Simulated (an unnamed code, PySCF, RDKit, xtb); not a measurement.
# Which structure has the formula SnSi2H4F+?, part 2 of 3

Task: start from the formula SnSi2H4F+ (charge +1), draw up candidate structures, narrow them down in stages, and characterise the one that lies lowest at 298.15 K.

xtb, the unnamed code and PySCF; isolated molecules. Earlier steps stand in the parts before.

## 6. Relaxing the best candidates

5 candidates are relaxed at PBE0-D3(BJ)/def2-SVP (chosen among the lowest in one piece). The first, c786a:

File input.yaml:

```yaml
crystal:
  periodic: [false, false, false]
  atoms:
    - {symbol: F, position_ang: [0.343572, -0.966392, 0.586990]}
    - {symbol: Si, position_ang: [0.884431, -0.185202, 1.985111]}
    - {symbol: Si, position_ang: [1.989239, -2.256698, 2.613866]}
    - {symbol: Sn, position_ang: [1.464197, -3.463052, 0.236302]}
    - {symbol: H, position_ang: [-0.392729, 0.183803, 2.590333]}
    - {symbol: H, position_ang: [1.531456, 0.992338, 1.420024]}
    - {symbol: H, position_ang: [3.048788, -1.812266, 3.571060]}
    - {symbol: H, position_ang: [3.157524, -2.238645, 0.608846]}
basis:
  gaussian:
    orbitals: def2-SVP
relax:
  f_tol: 0.003
hamiltonian:
  xc: {name: PBE0}
  dispersion: d3bj
scf:
  lower_state_search: off
total_charge: 1
```

Command:

```sh
$ dft run input.yaml --threads 1 --pin off --max-ram 2610MiB --events-out events.jsonl --progress --plain --runs-dir runs
```

What it wrote (excerpt; [...] marks lines left out):

```text
Warning: RAYON_NUM_THREADS=1 ignored (pool sized by the plan → 1); use --threads N
[...]
Functional definition: PBE0
  name "PBE0"
[...]
1078 factors; integrals over basis functions are off by at most 3.6e-4 eV
[...]
mean field -24344.89669558 eV, -894.6584519990 hartree, gradient 2.0e-6 eV, S^2 0.000000; 0 other end points of the search recorded, 0 dependent functions left out
[...]
Atom 4 at    -0.040219     0.057635     2.847788 Å, force    -0.000663     0.000865     0.001012 eV/Å
Atom 5 at     1.285125     0.949306     0.939094 Å, force     0.000197     0.001143    -0.000538 eV/Å
Atom 6 at     2.535530    -2.481983     3.457523 Å, force     0.000631    -0.000061     0.000228 eV/Å
Atom 7 at     3.865291    -1.588977     1.537428 Å, force     0.000464    -0.000016     0.000538 eV/Å
Dipole moment:     0.182061    -0.051836     0.102614 e Å
Checks for a lower state left out: stability, starts, cluster_reference, orbital_swaps, neighbouring_geometries, increment
```

Run time: 1.9 min. Hardware: 1 thread of Arm Neoverse N1, shared host; peak memory 0.19 GiB.

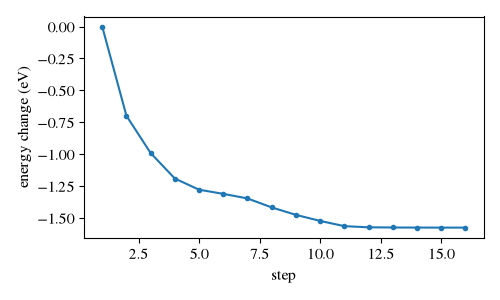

Energy along the run, all evaluated steps.

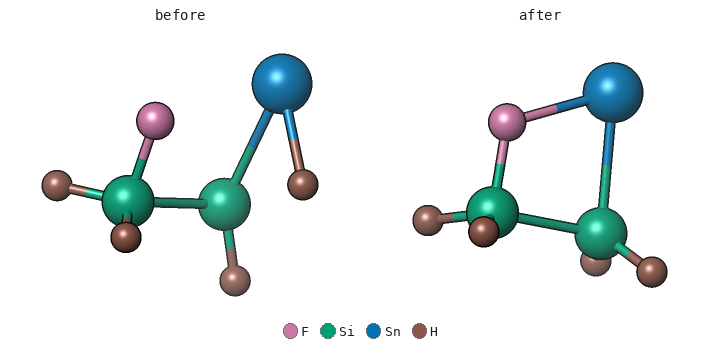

Before and after, at one scale.

After the run. Bond lengths: F1–Si2 1.749 Å, Si2–Si3 2.345 Å, F1–Sn4 2.292 Å, Si3–Sn4 2.707 Å, Si2–H5 1.482 Å, Si2–H6 1.482 Å, Si3–H7 1.491 Å, Si3–H8 1.491 Å. Some angles: F1–Si2–Si3 92.0°, Si2–F1–Sn4 112.2°, Si2–Si3–Sn4 83.3°, F1–Sn4–Si3 72.5°, F1–Si2–H5 104.0°, F1–Si2–H6 104.0°, Si3–Si2–H5 118.5°, Si3–Si2–H6 118.5°, Si2–Si3–H7 114.3°, Si2–Si3–H8 114.2°.

## 7. After refinement

| label | spin | r2SCAN-D4/def2-SVP (kcal/mol) | PBE0-D3(BJ)/def2-SVP, relaxed (kcal/mol) | time | note |
| --- | --- | --- | --- | --- | --- |
| c215a | singlet | 8.4 | 0.0 | 4 min | same minimum as c786a |
| c786a | singlet | 0.0 | 0.0 | 1.9 min | rearranged to [F]1[SiH2][SiH2][Sn]1 ‡ |
| c132a | singlet | 7.9 | 14.8 | 1.7 min | rearranged to [SiH3][SiH]1[F][Sn]1 ‡ |
| c125ar | singlet | 13.4 | 23.8 | 4.9 min | rearranged to [H]1[SiH2][Si]2[H][Sn]1[F]2 ‡ |
| c403ar | singlet | 12.1 | 42.6 | 3.3 min | rearranged to [F][SiH][SiH][SnH2] ‡ |

‡ marks the bonded skeleton alone, with all bonds drawn single: no Lewis structure was assigned that passes a check against the bond lengths.

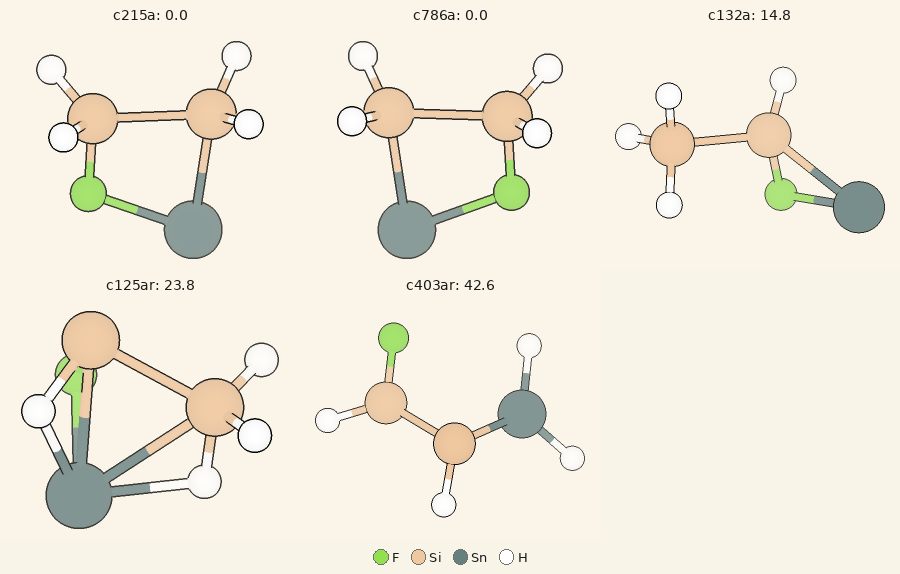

The relaxed structures, with energies at PBE0-D3(BJ)/def2-SVP in kcal/mol.

## 8. Vibrations and thermal terms

The lowest few in one piece go on as finalists (c403ar drops out). Harmonic vibrations at PBE0-D3(BJ)/def2-SVP test each finalist and give the zero-point energy and the thermal terms. The first, c786a:

File input.yaml:

```yaml
crystal:
  periodic: [false, false, false]
  atoms:
    - {symbol: F, position_ang: [-0.001655, -1.235170, 0.648079]}
    - {symbol: Si, position_ang: [0.913723, -0.233535, 1.751381]}
    - {symbol: Si, position_ang: [2.515146, -1.915559, 2.078692]}
    - {symbol: Sn, position_ang: [0.953537, -3.297831, 0.352548]}
    - {symbol: H, position_ang: [-0.040219, 0.057635, 2.847788]}
    - {symbol: H, position_ang: [1.285125, 0.949306, 0.939094]}
    - {symbol: H, position_ang: [2.535530, -2.481983, 3.457523]}
    - {symbol: H, position_ang: [3.865291, -1.588977, 1.537428]}
basis:
  gaussian:
    orbitals: def2-SVP
total_charge: 1
hamiltonian:
  xc: pbe0
  dispersion: d3bj
scf:
  lower_state_search: "off"
phonons: {}
```

Command:

```sh
$ dft run input.yaml --threads 1 --pin off --max-ram 2610MiB --events-out events.jsonl --progress --plain --runs-dir runs
```

What it wrote (excerpt; [...] marks lines left out):

```text
Warning: RAYON_NUM_THREADS=1 ignored (pool sized by the plan → 1); use --threads N
Functional definition: PBE0
  name "PBE0"
[...]
1079 factors; integrals over basis functions are off by at most 2.9e-4 eV
[...]
mean field -24346.49361269 eV, -894.7171376202 hartree, gradient 5.3e-6 eV, S^2 0.000000; 0 other end points of the search recorded, 0 dependent functions left out
[...]
Atom 6 at     2.535530    -2.481983     3.457523 Å, force     0.000635    -0.000085     0.000287 eV/Å
Atom 7 at     3.865291    -1.588977     1.537428 Å, force     0.000494    -0.000009     0.000571 eV/Å
Dipole moment:     0.182059    -0.051837     0.102614 e Å
Vibrations: 69.12 196.22 247.05 282.83 324.25 383.67 437.46 570.69 612.94 637.08 674.00 817.91 864.40 918.12 2238.60 2263.04 2289.65 2318.98 cm⁻¹, zero-point energy 1.000925 eV
Checks for a lower state left out: stability, starts, cluster_reference, orbital_swaps, neighbouring_geometries, increment
```

It took 4.9 min on 1 thread of Arm Neoverse N1, shared host; peak memory 0.19 GiB.

## 9. Zero-point energy and free-energy terms

At 298.15 K and 1 atm, ideal gas, rigid rotor and harmonic oscillator:

| label | SMILES | spin | point group | lowest mode (cm⁻¹) | zero-point (kcal/mol) | G − E (kcal/mol) |
| --- | --- | --- | --- | --- | --- | --- |
| c786a | [F]1[SiH2][SiH2][Sn]1 ‡ | singlet | Cs | 69 | 23.1 | 2.6 |
| c132a | [SiH3][SiH]1[F][Sn]1 ‡ | singlet | C1 | 66 | 22.7 | 1.0 |
| c125ar | [H]1[SiH2][Si]2[H][Sn]1[F]2 ‡ | singlet | C1 | 126 | 21.9 | 1.3 |

Chiral structures get −RT ln 2 for their mirror image.

‡ marks the bonded skeleton alone, with all bonds drawn single: no Lewis structure was assigned that passes a check against the bond lengths.

## 10. The final energy

Single points at CCSD(T)/def2-SVP + MP2/def2-TZVPP - MP2/def2-SVP on the refined geometries decide the order.

c786a, CCSD(T)/def2-SVP:

Edit input.yaml of step 8 so:

```diff
@@ -12,10 +12,4 @@
 basis:
-  gaussian:
-    orbitals: def2-SVP
+  gaussian: {orbitals: def2-SVP}
 total_charge: 1
-hamiltonian:
-  xc: pbe0
-  dispersion: d3bj
-scf:
-  lower_state_search: "off"
-phonons: {}
+correlation: {method: ccsd_t, frozen_orbitals: {H: 0, F: 1, Sn: 4, Si: 5}}
```

Command:

```sh
$ dft run input.yaml --threads 1 --pin off --max-ram 2610MiB --events-out events.jsonl --progress --plain --runs-dir runs
```

What it wrote (excerpt; [...] marks lines left out):

```text
Warning: RAYON_NUM_THREADS=1 ignored (pool sized by the plan → 1); use --threads N
Functional definition: HF
  name "HF"
[...]
1010 factors; integrals over basis functions are off by at most 1.0e-3 eV
[...]
mean field -24286.92604728 eV, -892.5280699678 hartree, gradient 3.3e-6 eV, S^2 0.000000; 1 other end points of the search recorded, 0 dependent functions left out; unrestricted orbitals would lower it
[...]
15 core orbitals not correlated: weight in the atoms' cores, before any rotation towards them, 1.000 or more for the frozen orbitals, at most 0.000 for the correlated occupied ones
reference -24286.92604728 eV, -892.5280699678 hartree; 16, 16 occupied and 65, 65 virtual orbitals, 1010 factors
second order -12.17493228 eV of doubles, -0.00000000 eV of singles
cycle   1  -13.02170572 eV  change   -8.5e-1 eV  update   1.1e-1
[...]
cycle  10  -13.59377070 eV  change    5.4e-6 eV  update   2.9e-5
perturbative correction -0.34722868 eV, -0.0127604188 hartree
Total energy: -24300.86704666 eV, -893.0403922456 hartree
```

Wall time 23 s (1 thread of Arm Neoverse N1, shared host); peak memory 0.35 GiB.

## 11. c786a at MP2/def2-TZVPP

Edit input.yaml of step 10 so:

```diff
@@ -12,4 +12,7 @@
 basis:
-  gaussian: {orbitals: def2-SVP}
+  gaussian:
+    orbitals: def2-TZVPP
 total_charge: 1
-correlation: {method: ccsd_t, frozen_orbitals: {H: 0, F: 1, Sn: 4, Si: 5}}
+correlation:
+  method: mp2
+  frozen_orbitals: {H: 0, F: 1, Sn: 4, Si: 5}
```

Command:

```sh
$ dft run input.yaml --threads 1 --pin off --max-ram 2610MiB --events-out events.jsonl --progress --plain --runs-dir runs
```

What it wrote (excerpt; [...] marks lines left out):

```text
Warning: RAYON_NUM_THREADS=1 ignored (pool sized by the plan → 1); use --threads N
Functional definition: HF
  name "HF"
[...]
1477 factors; integrals over basis functions are off by at most 7.7e-4 eV
[...]
mean field -24296.11009293 eV, -892.8655774201 hartree, gradient 1.8e-6 eV, S^2 0.000000; 1 other end points of the search recorded, 0 dependent functions left out; unrestricted orbitals would lower it
15 core orbitals not correlated: weight in the atoms' cores, before any rotation towards them, 1.000 or more for the frozen orbitals, at most 0.000 for the correlated occupied ones
reference -24296.11009293 eV, -892.8655774201 hartree; 16, 16 occupied and 190, 190 virtual orbitals, 1477 factors
second order -20.98221649 eV of doubles, -0.00000000 eV of singles
Total energy: -24317.09230942 eV, -893.6366596540 hartree
```

Run time: 23 s. Hardware: 1 thread of Arm Neoverse N1, shared host; peak memory 0.51 GiB.

## 12. c132a at CCSD(T)/def2-SVP

File input.yaml:

```yaml
crystal:
  periodic: [false, false, false]
  atoms:
    - {symbol: F, position_ang: [-0.594651, -1.023957, 1.910128]}
    - {symbol: Si, position_ang: [1.049201, -0.397794, 2.071020]}
    - {symbol: Si, position_ang: [2.582979, -2.080223, 1.470396]}
    - {symbol: Sn, position_ang: [-0.652336, 0.804997, 0.510456]}
    - {symbol: H, position_ang: [1.097770, 0.143343, 3.459688]}
    - {symbol: H, position_ang: [3.913077, -1.413498, 1.520671]}
    - {symbol: H, position_ang: [2.441067, -3.183065, 2.459165]}
    - {symbol: H, position_ang: [2.221101, -2.500601, 0.088693]}
basis:
  gaussian:
    orbitals: def2-SVP
total_charge: 1
correlation:
  method: ccsd_t
  frozen_orbitals: {H: 0, F: 1, Sn: 4, Si: 5}
```

Command:

```sh
$ dft run input.yaml --threads 1 --pin off --max-ram 2610MiB --events-out events.jsonl --progress --plain --runs-dir runs
```

What it wrote (excerpt; [...] marks lines left out):

```text
Warning: RAYON_NUM_THREADS=1 ignored (pool sized by the plan → 1); use --threads N
Functional definition: HF
  name "HF"
[...]
1009 factors; integrals over basis functions are off by at most 1.3e-3 eV
[...]
mean field -24286.19300068 eV, -892.5011310020 hartree, gradient 4.8e-6 eV, S^2 0.000000; 3 other end points of the search recorded, 0 dependent functions left out
15 core orbitals not correlated: weight in the atoms' cores, before any rotation towards them, 1.000 or more for the frozen orbitals, at most 0.000 for the correlated occupied ones
reference -24286.19300068 eV, -892.5011310020 hartree; 16, 16 occupied and 65, 65 virtual orbitals, 1009 factors
second order -12.22238343 eV of doubles, -0.00000000 eV of singles
cycle   1  -13.04687807 eV  change   -8.2e-1 eV  update   1.2e-1
[...]
cycle  11  -13.65453220 eV  change    1.2e-5 eV  update   3.4e-5
perturbative correction -0.36305828 eV, -0.0133421456 hartree
Total energy: -24300.21059115 eV, -893.0162679505 hartree
```

Run time: 26 s. Hardware: 1 thread of Arm Neoverse N1, shared host; peak memory 0.35 GiB.

For c786a the log finds that unrestricted Hartree-Fock orbitals lie lower, a sign to watch the closed-shell reference there.

## 13. Free energies and the winner

Energies in kcal/mol from c786a; G adds the thermal terms to the CCSD(T)/def2-SVP + MP2/def2-TZVPP - MP2/def2-SVP energy.

| label | SMILES | spin | PBE0-D3(BJ)/def2-SVP | HF/def2-SVP | MP2/def2-SVP | CCSD(T)/def2-SVP + MP2/def2-TZVPP - MP2/def2-SVP | G | share at equilibrium | T1 |
| --- | --- | --- | --- | --- | --- | --- | --- | --- | --- |
| c786a | [F]1[SiH2][SiH2][Sn]1 ‡ | singlet | 0.0 | 0.0 | 0.0 | 0.0 | 0.0 | 100.0 % | 0.013 |
| c132a | [SiH3][SiH]1[F][Sn]1 ‡ | singlet | 14.8 | 16.9 | 15.8 | 13.8 | 12.2 | < 0.1 % | 0.015 |
| c125ar | [H]1[SiH2][Si]2[H][Sn]1[F]2 ‡ | singlet | 23.8 | 45.3 | 30.1 | 23.6 | 22.3 | < 0.1 % | 0.017 |

‡ marks the bonded skeleton alone, with all bonds drawn single: no Lewis structure was assigned that passes a check against the bond lengths.

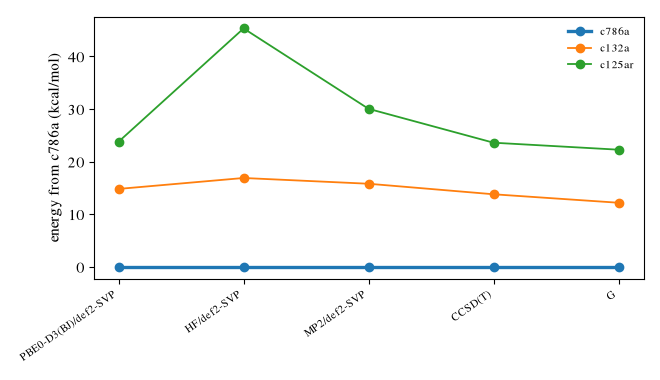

The finalists at each level, measured from c786a.

Lowest found: c786a, `[F]1[SiH2][SiH2][Sn]1` ‡, a singlet of point group Cs. Bond lengths: F1–Si2 1.749 Å, Si2–Si3 2.345 Å, F1–Sn4 2.292 Å, Si3–Sn4 2.707 Å, Si2–H5 1.482 Å, Si2–H6 1.482 Å, Si3–H7 1.491 Å, Si3–H8 1.491 Å. Some angles: F1–Si2–Si3 92.0°, Si2–F1–Sn4 112.2°, Si2–Si3–Sn4 83.3°, F1–Sn4–Si3 72.5°, F1–Si2–H5 104.0°, F1–Si2–H6 104.0°, Si3–Si2–H5 118.5°, Si3–Si2–H6 118.5°, Si2–Si3–H7 114.3°, Si2–Si3–H8 114.2°.

```xyz
8

F    -0.0017   -1.2352    0.6481
Si    0.9137   -0.2335    1.7514
Si    2.5151   -1.9156    2.0787
Sn    0.9535   -3.2978    0.3525
H    -0.0402    0.0576    2.8478
H     1.2851    0.9493    0.9391
H     2.5355   -2.4820    3.4575
H     3.8653   -1.5890    1.5374
```

‡ marks the bonded skeleton alone, with all bonds drawn single: no Lewis structure was assigned that passes a check against the bond lengths.

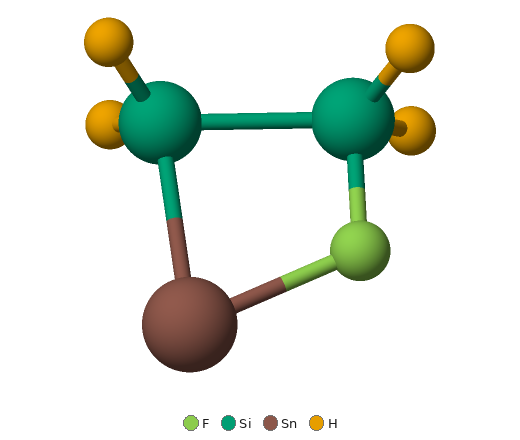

The lowest structure found, seen from a chosen angle (fluorine green, silicon teal, tin brown, hydrogen amber).

(Part 2 of 3 ends here.)
